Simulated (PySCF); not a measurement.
Pb²⁺: atomic calculation

- system: Pb²⁺, configuration 1s2 2s2 2p6 3s2 3p6 3d10 4s2 4p6 4d10 4f14 5s2 5p6 5d10 6s1 7s1, multiplicity 3.
- method: unrestricted HF, def2-TZVPPD with ECP60, scalar-relativistic core potential (PySCF)

The input:
```python
from pyscf import gto, scf, dft, mp, cc
mol = gto.M(atom="Pb 0 0 0", charge=2, spin=2, symmetry="D2h",
            basis="def2-TZVPPD",
            ecp="def2-TZVPPD")
mf = scf.UHF(mol)
mf.irrep_nelec = {'Ag': (5, 3), 'B1g': (1, 1), 'B2g': (1, 1), 'B3g': (1, 1), 'B1u': (1, 1), 'B2u': (1, 1), 'B3u': (1, 1)}
mf.kernel()
```

The script is an equivalent of what the driver set up; the driver started from orbitals of its own, so the log can be shorter than this script's would be, and it computed the properties (radii, ⟨L²⟩, response) afterwards. It held the occupations shell by shell, which the script's counts by irreducible representation don't always enforce.

Hardware: 1 CPU thread, shared host.

Output (extracts):
```
damping factor = 0
level_shift factor = 0
DIIS = <class 'pyscf.scf.diis.CDIIS'>
diis_start_cycle = 1
diis_space = 10
diis_damp = 0
SCF conv_tol = 1e-09
SCF conv_tol_grad = None
number electrons alpha = 11  beta = 9
cycle= 1 E= -190.485324276013  delta_E= -1.6e-10  |g|= 3.01e-06  |ddm|= 0.00022
converged SCF energy = -190.485324276013  <S^2> = 2.0009549  2S+1 = 3.0006366
```

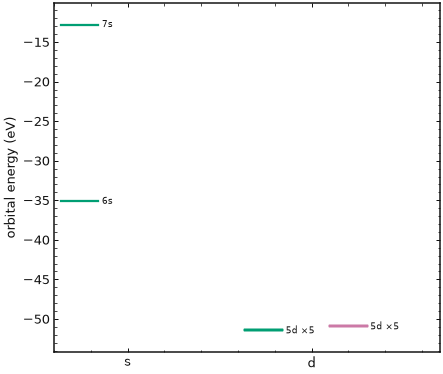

*Orbital energies of the mean field, from the top down to −51.5 eV, by angular momentum, α spin at the left of each column and β at the right; ×n counts the orbitals under one label. Empty levels that the record names by l alone aren't drawn.*

The highest filled orbital is 7s α at −12.8 eV, the lowest empty one s β at −23.5 eV.

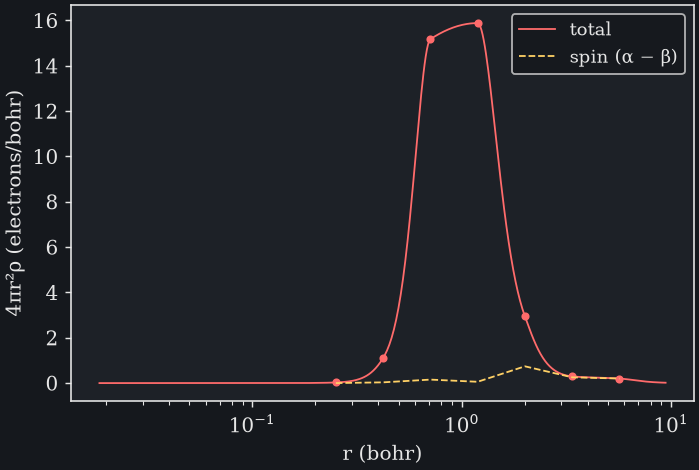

*Spherically averaged radial density 4πr²ρ of the mean field (valence electrons alone, under a core potential) and its spin part; markers are the stored points, which are sparse, and the line is a monotone interpolation between them.*

The largest stored value is 15.9 electrons/bohr at r = 1.2 bohr. Root-mean-square radii of the shells: 5s 0.925, 5p 1.05, 5d 1.37, 6s 2.27, 7s 5.39 bohr.

Key numbers:

- outcome: converged
- total energy (valence electrons, under a core potential): −190.485324 hartree
- ⟨S²⟩: 2.001
- SCF iterations: 1
- CPU time: 1.2 s (integrals apart)

Remarks:

The driver held the occupations shell by shell, and empty p levels lie below the filled 7s. This is not the ground configuration of the species. To bear in mind: unstable response matrix: no polarizability.
